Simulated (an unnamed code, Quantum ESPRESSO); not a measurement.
# 1T-PtS2, 2 layers, AA stacking against a metal electrode: the electrode's level over the Fermi level at a withheld member of a series

Method. Quantum ESPRESSO 7.5, PBE, GBRV ultrasoft. The slab is relaxed neutral under PBE-D3(BJ), then held. ESM with bc3: vacuum below and a metal electrode about 6 Å above the top atoms. Fermi-Dirac smearing of 0.004 Ry and a dense mesh. Charges are set per cell from the starting area. The series steps the charge of the slab (positive: electrons removed).

```
charge of the slab  electrode's level over the Fermi level (eV)
     1 ×10¹³ e/cm²                                        6.340
     2 ×10¹³ e/cm²                                        7.312
     3 ×10¹³ e/cm²                                        8.271
   4.5 ×10¹³ e/cm²                                        9.706
     6 ×10¹³ e/cm²                                       11.140
     7 ×10¹³ e/cm²                                       12.097
```

One more run was made and is withheld. What is the electrode's level over the Fermi level at 8 ×10¹³ e/cm²?

**Fit.** The rows at 6 ×10¹³ e/cm² and 7 ×10¹³ e/cm² give a slope of (12.097 − (11.140))/(7 − (6)) = 0.957, so a straight line gives 13.054 eV. A parabola through these and the row at 4.5 ×10¹³ e/cm² gives 13.055 eV.

What the calculation gave: 13.055 eV. The line misses by −0.001 and the parabola by 0.000 eV. Both misses are under 5 % of the step from the nearer row.

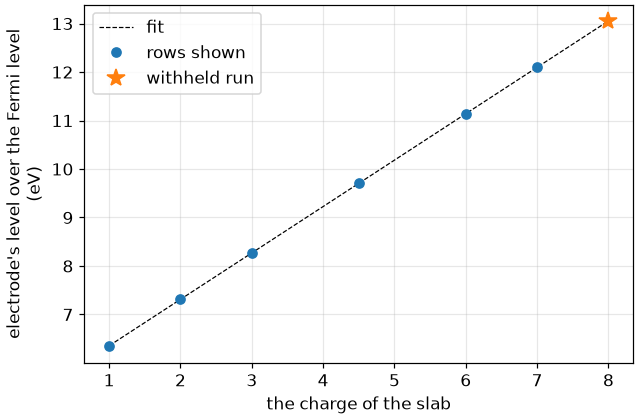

The rows shown, the fit and the withheld run.

Caveats: Vacuum fills the gap; ions don't answer the charge; added electrons can spill towards the electrode at the most negative charges. Members without a usable value, or on the other side of zero field or charge, are not listed.

Wall times in the study that this comes from, which may hold more runs than are used here (Quantum ESPRESSO's pw.x, SCF, PBE, PtS2, 6 atoms, k-mesh 24×24×1, cutoff 40 Ry): 10 runs, 4.7 to 6.5 min each, on 4 MPI ranks of Arm Neoverse V1, shared host.

[Logs are printed without paths, hosts, clocks, repeated set-up lines and the standing remarks that a program may print on its own settings, such as how far it seeks lower states.]
